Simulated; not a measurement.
Molecular dynamics of Si₂H₈O (part 1 of 5)

- system: Si₂H₈O
- method: RKS PBE0-D4/6-31G*

It belongs to a series of runs on one base structure; here: dynamics from the highest image of the converged band. Figures and captions count atoms from 1; the log counts them from 0 in places.

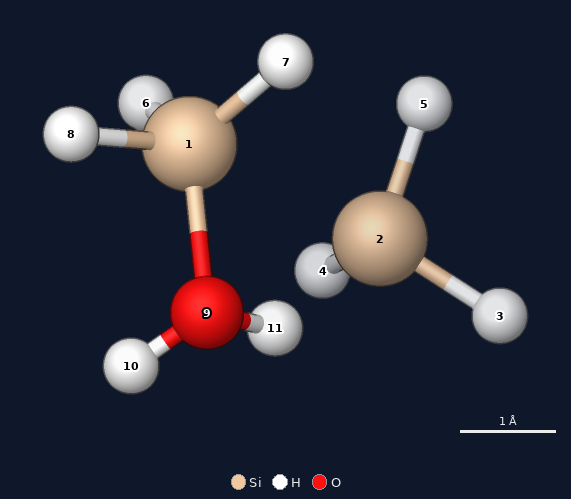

**Figure 1.** The input geometry (ball-and-stick view, seen at an oblique angle; atoms are numbered from 1 in the order of the input). Bond lengths as drawn: H–O 0.98 to 1.07 Å, H–Si 1.48 to 1.50 Å and O–Si 1.87 Å.

### The input
```yaml
crystal:
  periodic: [false, false, false]
  atoms:
    - { symbol: Si, position_ang: [-0.317711, 0.077313, -0.115298] }
    - { symbol: Si, position_ang: [-0.12736, 0.204749, 2.703164] }
    - { symbol: H, position_ang: [-0.94602, 0.678629, 3.871206] }
    - { symbol: H, position_ang: [0.64242, -0.98161, 3.209643] }
    - { symbol: H, position_ang: [0.906863, 1.273529, 2.501773] }
    - { symbol: H, position_ang: [0.985013, -0.579732, 0.174681] }
    - { symbol: H, position_ang: [-0.291952, 1.554475, -0.16039] }
    - { symbol: H, position_ang: [-0.635591, -0.392398, -1.505699] }
    - { symbol: O, position_ang: [-1.99636, -0.546031, 0.435867] }
    - { symbol: H, position_ang: [-2.228511, -1.456706, 0.165693] }
    - { symbol: H, position_ang: [-1.680391, -0.461919, 1.454658] }
basis:
  gaussian: { orbitals: "6-31G*" }
hamiltonian:
  xc: pbe0
  dispersion: d4
md:
  timestep: 0.5
  n_steps: 192
  ensemble: nve
  temperature: 300.0
  initial_velocities: maxwell_boltzmann
  seed: 7946
```

Run on 1 thread of Arm Neoverse V1, 24 GiB of memory available, shared host.

Command:
```bash
dft run input.yaml --threads 1 --pin off --max-ram 2048MiB --backend cpu --events-out ev --progress --plain --runs-dir out
```

### Output
```
Engine: dft, aarch64-unknown-linux-gnu
Functional definition: PBE0
  parameter a = 0.25
  parameter kappa = 0.804
  parameter beta = 0.06672455060314922
  exchange = (1 - a)*pbe_x(kappa = kappa, mu = beta*pi^2/3) + a*exact_x
  correlation = pbe_c(beta = beta)
758 factors; integrals over basis functions are off by at most 7.5e-4 eV
mean field evaluation 1: about -17917.8572 eV, gradient 3.4e1 eV
mean field evaluation 2: about -17916.1976 eV, gradient 4.7e1 eV
mean field evaluation 4: about -17920.0091 eV, gradient 8.5e-1 eV
mean field evaluation 8: about -17920.0268 eV, gradient 1.1e-2 eV
mean field -17920.02677470 eV, -658.5488373398 hartree, gradient 8.5e-5 eV, S^2 0.000000; 0 other end points of the search recorded, 0 dependent functions left out
the calculation of the forces begins
reference -17920.02680399 eV, -658.5488384161 hartree; 22, 22 occupied and 47, 47 virtual orbitals, 758 factors
md step     0: t =     0.00 fs  T =   300.0 K  F+E_penalty+E_count = -17920.20361080 eV  E_kin = 0.349002 eV  conserved = -17919.85460881 eV  (22 SCF iters)
these checks for a lower state are left out or cut short: starts, cluster_reference, orbital_swaps, neighbouring_geometries, increment
758 factors; integrals over basis functions are off by at most 7.6e-4 eV
mean field evaluation 16: about -17920.0069 eV, gradient 3.6e-3 eV
mean field -17920.02160360 eV, -658.5486473054 hartree, gradient 7.9e-5 eV, S^2 0.000000; 0 other end points of the search recorded, 0 dependent functions left out
the calculation of the forces begins
reference -17920.02163289 eV, -658.5486483818 hartree; 22, 22 occupied and 47, 47 virtual orbitals, 758 factors
md step     1: t =     0.50 fs  T =   295.7 K  F+E_penalty+E_count = -17920.19863448 eV  E_kin = 0.344015 eV  conserved = -17919.85461958 eV  (25 SCF iters)
[... from here on the SCF iterations and repeated set-up lines of each step are left out, up to the last step ...]
md step     2: t =     1.00 fs  T =   283.6 K  F+E_penalty+E_count = -17920.18449919 eV  E_kin = 0.329966 eV  conserved = -17919.85453344 eV  (25 SCF iters)
md step     3: t =     1.50 fs  T =   265.1 K  F+E_penalty+E_count = -17920.16279438 eV  E_kin = 0.308442 eV  conserved = -17919.85435222 eV  (25 SCF iters)
md step     4: t =     2.00 fs  T =   242.8 K  F+E_penalty+E_count = -17920.13655746 eV  E_kin = 0.282453 eV  conserved = -17919.85410481 eV  (24 SCF iters)
md step     5: t =     2.50 fs  T =   220.0 K  F+E_penalty+E_count = -17920.10979043 eV  E_kin = 0.255942 eV  conserved = -17919.85384850 eV  (25 SCF iters)
md step     6: t =     3.00 fs  T =   200.2 K  F+E_penalty+E_count = -17920.08656143 eV  E_kin = 0.232906 eV  conserved = -17919.85365495 eV  (22 SCF iters)
md step     7: t =     3.50 fs  T =   186.0 K  F+E_penalty+E_count = -17920.06991611 eV  E_kin = 0.216335 eV  conserved = -17919.85358070 eV  (22 SCF iters)
md step     8: t =     4.00 fs  T =   178.3 K  F+E_penalty+E_count = -17920.06103658 eV  E_kin = 0.207399 eV  conserved = -17919.85363754 eV  (22 SCF iters)
md step     9: t =     4.50 fs  T =   176.5 K  F+E_penalty+E_count = -17920.05906478 eV  E_kin = 0.205277 eV  conserved = -17919.85378735 eV  (23 SCF iters)
md step    10: t =     5.00 fs  T =   178.5 K  F+E_penalty+E_count = -17920.06166697 eV  E_kin = 0.207702 eV  conserved = -17919.85396543 eV  (23 SCF iters)
md step    11: t =     5.50 fs  T =   182.1 K  F+E_penalty+E_count = -17920.06600376 eV  E_kin = 0.211890 eV  conserved = -17919.85411425 eV  (24 SCF iters)
md step    12: t =     6.00 fs  T =   185.2 K  F+E_penalty+E_count = -17920.06961394 eV  E_kin = 0.215409 eV  conserved = -17919.85420444 eV  (24 SCF iters)
md step    13: t =     6.50 fs  T =   186.2 K  F+E_penalty+E_count = -17920.07089566 eV  E_kin = 0.216661 eV  conserved = -17919.85423459 eV  (24 SCF iters)
md step    14: t =     7.00 fs  T =   184.8 K  F+E_penalty+E_count = -17920.06917007 eV  E_kin = 0.214951 eV  conserved = -17919.85421877 eV  (24 SCF iters)
md step    15: t =     7.50 fs  T =   180.8 K  F+E_penalty+E_count = -17920.06450054 eV  E_kin = 0.210328 eV  conserved = -17919.85417302 eV  (24 SCF iters)
md step    16: t =     8.00 fs  T =   174.8 K  F+E_penalty+E_count = -17920.05746125 eV  E_kin = 0.203352 eV  conserved = -17919.85410892 eV  (25 SCF iters)
md step    17: t =     8.50 fs  T =   167.6 K  F+E_penalty+E_count = -17920.04896155 eV  E_kin = 0.194929 eV  conserved = -17919.85403256 eV  (25 SCF iters)
md step    18: t =     9.00 fs  T =   160.0 K  F+E_penalty+E_count = -17920.04014095 eV  E_kin = 0.186192 eV  conserved = -17919.85394887 eV  (25 SCF iters)
md step    19: t =     9.50 fs  T =   153.4 K  F+E_penalty+E_count = -17920.03228116 eV  E_kin = 0.178416 eV  conserved = -17919.85386483 eV  (22 SCF iters)
md step    20: t =    10.00 fs  T =   148.6 K  F+E_penalty+E_count = -17920.02667546 eV  E_kin = 0.172882 eV  conserved = -17919.85379356 eV  (23 SCF iters)
md step    21: t =    10.50 fs  T =   146.7 K  F+E_penalty+E_count = -17920.02441588 eV  E_kin = 0.170664 eV  conserved = -17919.85375180 eV  (24 SCF iters)
md step    22: t =    11.00 fs  T =   148.2 K  F+E_penalty+E_count = -17920.02612858 eV  E_kin = 0.172374 eV  conserved = -17919.85375447 eV  (24 SCF iters)
md step    23: t =    11.50 fs  T =   153.0 K  F+E_penalty+E_count = -17920.03174423 eV  E_kin = 0.177937 eV  conserved = -17919.85380723 eV  (24 SCF iters)
md step    24: t =    12.00 fs  T =   160.3 K  F+E_penalty+E_count = -17920.04041315 eV  E_kin = 0.186511 eV  conserved = -17919.85390210 eV  (22 SCF iters)
md step    25: t =    12.50 fs  T =   169.0 K  F+E_penalty+E_count = -17920.05063067 eV  E_kin = 0.196612 eV  conserved = -17919.85401906 eV  (23 SCF iters)
md step    26: t =    13.00 fs  T =   177.4 K  F+E_penalty+E_count = -17920.06054793 eV  E_kin = 0.206415 eV  conserved = -17919.85413263 eV  (22 SCF iters)
md step    27: t =    13.50 fs  T =   184.1 K  F+E_penalty+E_count = -17920.06836449 eV  E_kin = 0.214143 eV  conserved = -17919.85422148 eV  (22 SCF iters)
md step    28: t =    14.00 fs  T =   187.7 K  F+E_penalty+E_count = -17920.07266951 eV  E_kin = 0.218397 eV  conserved = -17919.85427229 eV  (23 SCF iters)
md step    29: t =    14.50 fs  T =   187.7 K  F+E_penalty+E_count = -17920.07264871 eV  E_kin = 0.218366 eV  conserved = -17919.85428227 eV  (22 SCF iters)
md step    30: t =    15.00 fs  T =   183.8 K  F+E_penalty+E_count = -17920.06813216 eV  E_kin = 0.213876 eV  conserved = -17919.85425647 eV  (22 SCF iters)
md step    31: t =    15.50 fs  T =   176.5 K  F+E_penalty+E_count = -17920.05951945 eV  E_kin = 0.205316 eV  conserved = -17919.85420374 eV  (22 SCF iters)
md step    32: t =    16.00 fs  T =   166.3 K  F+E_penalty+E_count = -17920.04764052 eV  E_kin = 0.193507 eV  conserved = -17919.85413370 eV  (23 SCF iters)
md step    33: t =    16.50 fs  T =   154.3 K  F+E_penalty+E_count = -17920.03360284 eV  E_kin = 0.179548 eV  conserved = -17919.85405475 eV  (22 SCF iters)
md step    34: t =    17.00 fs  T =   141.6 K  F+E_penalty+E_count = -17920.01865752 eV  E_kin = 0.164684 eV  conserved = -17919.85397349 eV  (23 SCF iters)
md step    35: t =    17.50 fs  T =   129.1 K  F+E_penalty+E_count = -17920.00409508 eV  E_kin = 0.150200 eV  conserved = -17919.85389486 eV  (23 SCF iters)
md step    36: t =    18.00 fs  T =   118.1 K  F+E_penalty+E_count = -17919.99116542 eV  E_kin = 0.137342 eV  conserved = -17919.85382380 eV  (22 SCF iters)
md step    37: t =    18.50 fs  T =   109.4 K  F+E_penalty+E_count = -17919.98100001 eV  E_kin = 0.127234 eV  conserved = -17919.85376638 eV  (23 SCF iters)
md step    38: t =    19.00 fs  T =   103.8 K  F+E_penalty+E_count = -17919.97451176 eV  E_kin = 0.120780 eV  conserved = -17919.85373158 eV  (23 SCF iters)
md step    39: t =    19.50 fs  T =   101.9 K  F+E_penalty+E_count = -17919.97225339 eV  E_kin = 0.118524 eV  conserved = -17919.85372982 eV  (23 SCF iters)
md step    40: t =    20.00 fs  T =   103.6 K  F+E_penalty+E_count = -17919.97425248 eV  E_kin = 0.120483 eV  conserved = -17919.85376970 eV  (25 SCF iters)
md step    41: t =    20.50 fs  T =   108.3 K  F+E_penalty+E_count = -17919.97988189 eV  E_kin = 0.126030 eV  conserved = -17919.85385159 eV  (22 SCF iters)
md step    42: t =    21.00 fs  T =   115.1 K  F+E_penalty+E_count = -17919.98785653 eV  E_kin = 0.133892 eV  conserved = -17919.85396417 eV  (23 SCF iters)
md step    43: t =    21.50 fs  T =   122.3 K  F+E_penalty+E_count = -17919.99641737 eV  E_kin = 0.142333 eV  conserved = -17919.85408463 eV  (22 SCF iters)
md step    44: t =    22.00 fs  T =   128.5 K  F+E_penalty+E_count = -17920.00369006 eV  E_kin = 0.149505 eV  conserved = -17919.85418540 eV  (21 SCF iters)
md step    45: t =    22.50 fs  T =   132.3 K  F+E_penalty+E_count = -17920.00811464 eV  E_kin = 0.153871 eV  conserved = -17919.85424377 eV  (23 SCF iters)
md step    46: t =    23.00 fs  T =   132.9 K  F+E_penalty+E_count = -17920.00880088 eV  E_kin = 0.154552 eV  conserved = -17919.85424897 eV  (23 SCF iters)
md step    47: t =    23.50 fs  T =   130.2 K  F+E_penalty+E_count = -17920.00569413 eV  E_kin = 0.151489 eV  conserved = -17919.85420531 eV  (22 SCF iters)
md step    48: t =    24.00 fs  T =   125.0 K  F+E_penalty+E_count = -17919.99950928 eV  E_kin = 0.145380 eV  conserved = -17919.85412887 eV  (23 SCF iters)
md step    49: t =    24.50 fs  T =   118.1 K  F+E_penalty+E_count = -17919.99147468 eV  E_kin = 0.137433 eV  conserved = -17919.85404214 eV  (23 SCF iters)
md step    50: t =    25.00 fs  T =   110.9 K  F+E_penalty+E_count = -17919.98297768 eV  E_kin = 0.129011 eV  conserved = -17919.85396682 eV  (23 SCF iters)
md step    51: t =    25.50 fs  T =   104.3 K  F+E_penalty+E_count = -17919.97522288 eV  E_kin = 0.121305 eV  conserved = -17919.85391775 eV  (23 SCF iters)
md step    52: t =    26.00 fs  T =    98.9 K  F+E_penalty+E_count = -17919.96899827 eV  E_kin = 0.115099 eV  conserved = -17919.85389944 eV  (23 SCF iters)
md step    53: t =    26.50 fs  T =    95.2 K  F+E_penalty+E_count = -17919.96460464 eV  E_kin = 0.110699 eV  conserved = -17919.85390579 eV  (23 SCF iters)
md step    54: t =    27.00 fs  T =    92.9 K  F+E_penalty+E_count = -17919.96195059 eV  E_kin = 0.108027 eV  conserved = -17919.85392359 eV  (22 SCF iters)
md step    55: t =    27.50 fs  T =    91.8 K  F+E_penalty+E_count = -17919.96075942 eV  E_kin = 0.106821 eV  conserved = -17919.85393806 eV  (22 SCF iters)
md step    56: t =    28.00 fs  T =    91.9 K  F+E_penalty+E_count = -17919.96079631 eV  E_kin = 0.106856 eV  conserved = -17919.85394042 eV  (22 SCF iters)
md step    57: t =    28.50 fs  T =    92.9 K  F+E_penalty+E_count = -17919.96201144 eV  E_kin = 0.108081 eV  conserved = -17919.85393070 eV  (23 SCF iters)
md step    58: t =    29.00 fs  T =    95.1 K  F+E_penalty+E_count = -17919.96453899 eV  E_kin = 0.110621 eV  conserved = -17919.85391830 eV  (22 SCF iters)
md step    59: t =    29.50 fs  T =    98.5 K  F+E_penalty+E_count = -17919.96855716 eV  E_kin = 0.114641 eV  conserved = -17919.85391584 eV  (23 SCF iters)
md step    60: t =    30.00 fs  T =   103.3 K  F+E_penalty+E_count = -17919.97409805 eV  E_kin = 0.120167 eV  conserved = -17919.85393154 eV  (23 SCF iters)
md step    61: t =    30.50 fs  T =   109.1 K  F+E_penalty+E_count = -17919.98092565 eV  E_kin = 0.126962 eV  conserved = -17919.85396364 eV  (24 SCF iters)
md step    62: t =    31.00 fs  T =   115.7 K  F+E_penalty+E_count = -17919.98856325 eV  E_kin = 0.134562 eV  conserved = -17919.85400084 eV  (23 SCF iters)
md step    63: t =    31.50 fs  T =   122.4 K  F+E_penalty+E_count = -17919.99646193 eV  E_kin = 0.142433 eV  conserved = -17919.85402901 eV  (25 SCF iters)
md step    64: t =    32.00 fs  T =   129.1 K  F+E_penalty+E_count = -17920.00421935 eV  E_kin = 0.150182 eV  conserved = -17919.85403734 eV  (22 SCF iters)
md step    65: t =    32.50 fs  T =   135.6 K  F+E_penalty+E_count = -17920.01174134 eV  E_kin = 0.157718 eV  conserved = -17919.85402380 eV  (23 SCF iters, 3 dispersion substeps)
md step    66: t =    33.00 fs  T =   142.1 K  F+E_penalty+E_count = -17920.01926733 eV  E_kin = 0.165271 eV  conserved = -17919.85399596 eV  (22 SCF iters, 3 dispersion substeps)
md step    67: t =    33.50 fs  T =   148.9 K  F+E_penalty+E_count = -17920.02724373 eV  E_kin = 0.173274 eV  conserved = -17919.85396954 eV  (23 SCF iters, 3 dispersion substeps)
md step    68: t =    34.00 fs  T =   156.5 K  F+E_penalty+E_count = -17920.03607667 eV  E_kin = 0.182113 eV  conserved = -17919.85396329 eV  (22 SCF iters, 3 dispersion substeps)
md step    69: t =    34.50 fs  T =   164.9 K  F+E_penalty+E_count = -17920.04584222 eV  E_kin = 0.191850 eV  conserved = -17919.85399247 eV  (22 SCF iters, 3 dispersion substeps)
md step    70: t =    35.00 fs  T =   173.6 K  F+E_penalty+E_count = -17920.05605873 eV  E_kin = 0.201998 eV  conserved = -17919.85406101 eV  (22 SCF iters, 3 dispersion substeps)
md step    71: t =    35.50 fs  T =   181.8 K  F+E_penalty+E_count = -17920.06563537 eV  E_kin = 0.211478 eV  conserved = -17919.85415712 eV  (22 SCF iters, 3 dispersion substeps)
md step    72: t =    36.00 fs  T =   188.1 K  F+E_penalty+E_count = -17920.07306455 eV  E_kin = 0.218811 eV  conserved = -17919.85425396 eV  (25 SCF iters, 3 dispersion substeps)
md step    73: t =    36.50 fs  T =   191.3 K  F+E_penalty+E_count = -17920.07683398 eV  E_kin = 0.222515 eV  conserved = -17919.85431904 eV  (25 SCF iters, 3 dispersion substeps)
md step    74: t =    37.00 fs  T =   190.5 K  F+E_penalty+E_count = -17920.07591853 eV  E_kin = 0.221591 eV  conserved = -17919.85432770 eV  (25 SCF iters, 3 dispersion substeps)
md step    75: t =    37.50 fs  T =   185.6 K  F+E_penalty+E_count = -17920.07015148 eV  E_kin = 0.215877 eV  conserved = -17919.85427407 eV  (24 SCF iters, 3 dispersion substeps)
md step    76: t =    38.00 fs  T =   177.2 K  F+E_penalty+E_count = -17920.06031005 eV  E_kin = 0.206136 eV  conserved = -17919.85417410 eV  (25 SCF iters, 3 dispersion substeps)
md step    77: t =    38.50 fs  T =   166.6 K  F+E_penalty+E_count = -17920.04787543 eV  E_kin = 0.193819 eV  conserved = -17919.85405676 eV  (25 SCF iters, 3 dispersion substeps)
md step    78: t =    39.00 fs  T =   155.3 K  F+E_penalty+E_count = -17920.03458816 eV  E_kin = 0.180636 eV  conserved = -17919.85395187 eV  (24 SCF iters, 3 dispersion substeps)
md step    79: t =    39.50 fs  T =   144.5 K  F+E_penalty+E_count = -17920.02200244 eV  E_kin = 0.168126 eV  conserved = -17919.85387648 eV  (24 SCF iters, 3 dispersion substeps)
md step    80: t =    40.00 fs  T =   135.3 K  F+E_penalty+E_count = -17920.01122691 eV  E_kin = 0.157395 eV  conserved = -17919.85383146 eV  (25 SCF iters, 3 dispersion substeps)
md step    81: t =    40.50 fs  T =   128.2 K  F+E_penalty+E_count = -17920.00290749 eV  E_kin = 0.149100 eV  conserved = -17919.85380700 eV  (24 SCF iters, 3 dispersion substeps)
md step    82: t =    41.00 fs  T =   123.4 K  F+E_penalty+E_count = -17919.99737552 eV  E_kin = 0.143584 eV  conserved = -17919.85379122 eV  (24 SCF iters, 3 dispersion substeps)
md step    83: t =    41.50 fs  T =   121.2 K  F+E_penalty+E_count = -17919.99482764 eV  E_kin = 0.141050 eV  conserved = -17919.85377729 eV  (24 SCF iters, 3 dispersion substeps)
md step    84: t =    42.00 fs  T =   121.8 K  F+E_penalty+E_count = -17919.99543203 eV  E_kin = 0.141667 eV  conserved = -17919.85376467 eV  (25 SCF iters, 3 dispersion substeps)
md step    85: t =    42.50 fs  T =   125.1 K  F+E_penalty+E_count = -17919.99933379 eV  E_kin = 0.145576 eV  conserved = -17919.85375795 eV  (24 SCF iters, 3 dispersion substeps)
md step    86: t =    43.00 fs  T =   131.4 K  F+E_penalty+E_count = -17920.00658933 eV  E_kin = 0.152828 eV  conserved = -17919.85376135 eV  (22 SCF iters, 3 dispersion substeps)
md step    87: t =    43.50 fs  T =   140.4 K  F+E_penalty+E_count = -17920.01709786 eV  E_kin = 0.163322 eV  conserved = -17919.85377613 eV  (22 SCF iters, 3 dispersion substeps)
md step    88: t =    44.00 fs  T =   152.0 K  F+E_penalty+E_count = -17920.03058589 eV  E_kin = 0.176789 eV  conserved = -17919.85379710 eV  (23 SCF iters, 3 dispersion substeps)
md step    89: t =    44.50 fs  T =   165.8 K  F+E_penalty+E_count = -17920.04668830 eV  E_kin = 0.192875 eV  conserved = -17919.85381327 eV  (22 SCF iters, 3 dispersion substeps)
md step    90: t =    45.00 fs  T =   181.6 K  F+E_penalty+E_count = -17920.06512675 eV  E_kin = 0.211318 eV  conserved = -17919.85380880 eV  (24 SCF iters, 3 dispersion substeps)
md step    91: t =    45.50 fs  T =   199.6 K  F+E_penalty+E_count = -17920.08595529 eV  E_kin = 0.232186 eV  conserved = -17919.85376928 eV  (24 SCF iters, 3 dispersion substeps)
md step    92: t =    46.00 fs  T =   220.1 K  F+E_penalty+E_count = -17920.10979321 eV  E_kin = 0.256107 eV  conserved = -17919.85368641 eV  (24 SCF iters, 3 dispersion substeps)
md step    93: t =    46.50 fs  T =   244.5 K  F+E_penalty+E_count = -17920.13795815 eV  E_kin = 0.284394 eV  conserved = -17919.85356444 eV  (24 SCF iters, 3 dispersion substeps)
md step    94: t =    47.00 fs  T =   274.2 K  F+E_penalty+E_count = -17920.17242676 eV  E_kin = 0.319007 eV  conserved = -17919.85341995 eV  (24 SCF iters, 3 dispersion substeps)
md step    95: t =    47.50 fs  T =   311.5 K  F+E_penalty+E_count = -17920.21561629 eV  E_kin = 0.362340 eV  conserved = -17919.85327664 eV  (24 SCF iters, 3 dispersion substeps)
md step    96: t =    48.00 fs  T =   358.3 K  F+E_penalty+E_count = -17920.27003337 eV  E_kin = 0.416875 eV  conserved = -17919.85315858 eV  (24 SCF iters, 3 dispersion substeps)
md step    97: t =    48.50 fs  T =   416.7 K  F+E_penalty+E_count = -17920.33786593 eV  E_kin = 0.484780 eV  conserved = -17919.85308616 eV  (24 SCF iters, 3 dispersion substeps)
md step    98: t =    49.00 fs  T =   487.9 K  F+E_penalty+E_count = -17920.42063185 eV  E_kin = 0.567549 eV  conserved = -17919.85308288 eV  (24 SCF iters, 3 dispersion substeps)
md step    99: t =    49.50 fs  T =   572.2 K  F+E_penalty+E_count = -17920.51886409 eV  E_kin = 0.665672 eV  conserved = -17919.85319184 eV  (24 SCF iters, 3 dispersion substeps)
md step   100: t =    50.00 fs  T =   668.8 K  F+E_penalty+E_count = -17920.63155212 eV  E_kin = 0.778057 eV  conserved = -17919.85349511 eV  (24 SCF iters, 3 dispersion substeps)
md step   101: t =    50.50 fs  T =   774.4 K  F+E_penalty+E_count = -17920.75503651 eV  E_kin = 0.900915 eV  conserved = -17919.85412111 eV  (24 SCF iters, 3 dispersion substeps)
md step   102: t =    51.00 fs  T =   882.0 K  F+E_penalty+E_count = -17920.88131771 eV  E_kin = 1.026094 eV  conserved = -17919.85522339 eV  (24 SCF iters, 3 dispersion substeps)
md step   103: t =    51.50 fs  T =   979.3 K  F+E_penalty+E_count = -17920.99611292 eV  E_kin = 1.139209 eV  conserved = -17919.85690366 eV  (24 SCF iters, 3 dispersion substeps)
md step   104: t =    52.00 fs  T =  1047.6 K  F+E_penalty+E_count = -17921.07779563 eV  E_kin = 1.218733 eV  conserved = -17919.85906222 eV  (24 SCF iters, 3 dispersion substeps)
md step   105: t =    52.50 fs  T =  1064.5 K  F+E_penalty+E_count = -17921.09955089 eV  E_kin = 1.238392 eV  conserved = -17919.86115874 eV  (23 SCF iters, 3 dispersion substeps)
md step   106: t =    53.00 fs  T =  1010.9 K  F+E_penalty+E_count = -17921.03804644 eV  E_kin = 1.175989 eV  conserved = -17919.86205741 eV  (23 SCF iters, 3 dispersion substeps)
md step   107: t =    53.50 fs  T =   885.5 K  F+E_penalty+E_count = -17920.89044542 eV  E_kin = 1.030156 eV  conserved = -17919.86028940 eV  (24 SCF iters, 3 dispersion substeps)
```

Time and hardware: the PBE0-D4/6-31G* dynamics run behind this (11 atoms in its input) took 9.8 min of wall time on one thread of Arm Neoverse V1. The machine was shared, so the time is rough. The program was a development build.
